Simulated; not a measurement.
**AlB3P4: what a guessed cell relaxes into**

Where does this trial cell of AlB3P4 go when cell and atoms are let free?

Computed with an electronic-structure code (DFT PBE, scalar-relativistic, plane waves, PAW, unless a step's input says otherwise).

1 further run of the same task is left out (it didn't finish).

### Step 1. Starting point

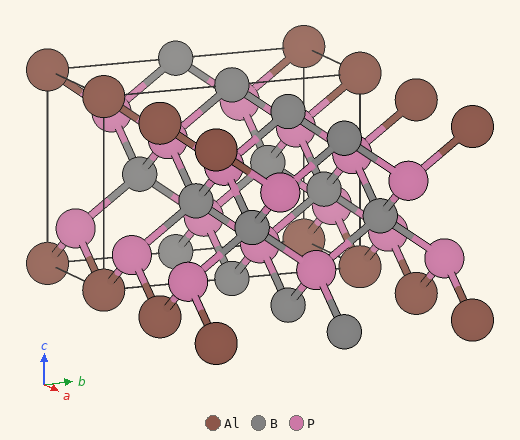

Start, viewed slightly off an axis; aluminium brown, boron grey, phosphorus pink. 3×1×1 cells are drawn. Atoms on the faces are drawn again on the opposite ones.

Structure file:

```
CELL_PARAMETERS angstrom
3.47713 0.00000 0.00000
0.00000 6.95426 0.00000
0.00000 0.00000 4.91740
ATOMIC_POSITIONS crystal
Al 0.00000 0.00000 0.00000
B 0.00000 0.50000 0.00000
B 0.50000 0.75000 0.50000
B 0.50000 0.25000 0.50000
P 0.00000 0.75000 0.75000
P 0.00000 0.25000 0.75000
P 0.50000 0.50000 0.25000
P 0.50000 0.00000 0.25000
```

The start is an ordering of an alloy on its end members' structure types: elements ordered on the sites of the AlP type, B/Al on Al (Pmm2, No. 25).

### Step 2. The guess as it stands, on a coarse mesh

input.yaml reads:

```yaml
crystal:
  lattice:
    - [3.47712884, 0.0, 0.0]
    - [0.0, 6.95425767, 0.0]
    - [0.0, 0.0, 4.91740276]
  atoms:
    - { symbol: Al, position: [0.0, 0.0, 0.0] }
    - { symbol: B, position: [0.0, 0.5, 0.0] }
    - { symbol: B, position: [0.5, 0.75, 0.5] }
    - { symbol: B, position: [0.5, 0.25, 0.5] }
    - { symbol: P, position: [0.0, 0.75, 0.75] }
    - { symbol: P, position: [0.0, 0.25, 0.75] }
    - { symbol: P, position: [0.5, 0.5, 0.25] }
    - { symbol: P, position: [0.5, 0.0, 0.25] }
basis:
  ecutwfc: 420
kpoints:
  mp_grid: { grid: [6, 4, 4] }
hamiltonian:
  xc: pbe
scf:
  occupations: { method: gaussian, width: 0.1 }
  lower_state_search: "off"
output:
  forces: true
  stress: true
  eigenvalues: true
```

Started as:

```bash
$ dft run input.yaml --threads 1 --pin off --max-ram 2560MiB --backend cpu --events-out ev --progress --plain --runs-dir out
```

Log:

```text
[... 36 lines left out ...]
SCF 1 converged in 7 iterations: F = -4028.260041 eV  dr2 = 3.39e-8
SCF converged after 7 iterations
Free energy (F): -4028.260041 eV
Harris-Foulkes:  -4028.260041 eV  (|F-HF|=1.34e-9)
Internal energy: -4028.260041 eV  (E = F + TS)
E sigma→0 (E₀):  -4028.260041 eV
Fermi energy:    7.491166 eV
--- Per-component energies (eV) ---
  E_band       = 41.720453
  E_kinetic    = 439.441954
  E_local      = -315.398314  (includes V_loc(G=0)·N_el)
  E_nonlocal   = 181.428064
  E_hartree    = 80.648066
  E_xc         = -379.518109
  E_vxc        = -382.895650  (∫ρ·V_xc dr)
  E_paw        = -2981.004153  (= ΣΔE_a)
  E_vpaw       = -42.151712  (= ΣTr[D̂ρ^β])
  E_aug_tail   = 0.000002  (compensation charges beyond the density's cutoff)
  E_ewald      = -1053.857552
  E_smearing   = -0.000000  (= −TS)
  E_closure    = 0.000000  (closes the sum)
  Σ components = -4028.260041   (vs F -4028.260041, Δ=0.00e0)
--- Forces (eV/Å), atoms counted from 1 ---
  atom   1  Al     0.00000000     0.00000000     0.24906211
  atom   2  B      0.00000000    -0.00000000    -0.04592610
  atom   3  B      0.00000000    -0.29427171    -0.02389053
  atom   4  B      0.00000000     0.29427171    -0.02389053
  atom   5  P     -0.00000000    -3.86995016    -2.64038764
  atom   6  P      0.00000000     3.86995016    -2.64038764
  atom   7  P      0.00000000    -0.00000000    -0.07283730
  atom   8  P      0.00000000     0.00000000     5.19825244
  max |Σ_I F_I| component: 5.19e-6 eV/Å
--- Stress (GPa, compression-positive) ---
       -2.878112      -0.000000      -0.000000
       -0.000000      -2.775888      -0.000000
       -0.000000      -0.000000      -3.375510
  P = ⅓ Tr σ = -3.0098 GPa (-30.098 kbar)
--- Band table (eV; the first three rows and the last of 36) ---
  k-point 0: bands = ["-6.6718", "-4.4780", "-4.3985", "-3.0259", "-0.4018", "1.0024", "1.4965", "2.7144", "2.7585", "3.6643", "3.6764", "5.2482", "5.5612", "6.7763", "6.9353", "6.9422", "8.4735", "8.5792", "10.0215", "10.0393", "10.1627", "10.3217", "10.3985"]
  k-point 1: bands = ["-6.3643", "-4.3495", "-4.2774", "-4.0878", "-0.0406", "0.2128", "1.0893", "3.9305", "3.9451", "4.1843", "4.3117", "5.3164", "5.5601", "5.6263", "6.0777", "6.1418", "8.3227", "9.3822", "9.5707", "9.9506", "10.6092", "11.1092", "11.1803"]
  k-point 2: bands = ["-5.4733", "-5.4602", "-4.1992", "-4.1175", "-0.6917", "-0.4251", "3.1129", "3.6128", "4.6262", "4.6279", "4.9023", "4.9111", "5.3891", "5.5342", "5.5391", "5.7818", "8.6775", "8.8307", "9.0869", "10.0550", "10.9399", "10.9613", "11.4091"]
  k-point 35: bands = ["-3.7955", "-3.6435", "-3.6126", "-3.5821", "-0.3809", "-0.2481", "-0.2294", "0.3491", "2.9769", "3.0656", "3.2079", "3.4559", "4.3209", "4.5202", "4.5339", "4.6561", "10.3614", "10.5141", "11.0140", "11.0634", "11.1118", "11.2081", "11.2635"]
```

Run time: 24 s. Hardware: 1 thread of Intel Xeon at 2.50GHz (Skylake/Cascade Lake), shared host; peak memory 0.38 GiB.

From the probe: pressure -3.0 GPa, largest force 5.20 eV/Å, gap on this mesh 1.09 eV. A guess like this is first relaxed loosely on the coarse mesh.

(Continued in part 2 of 3.)
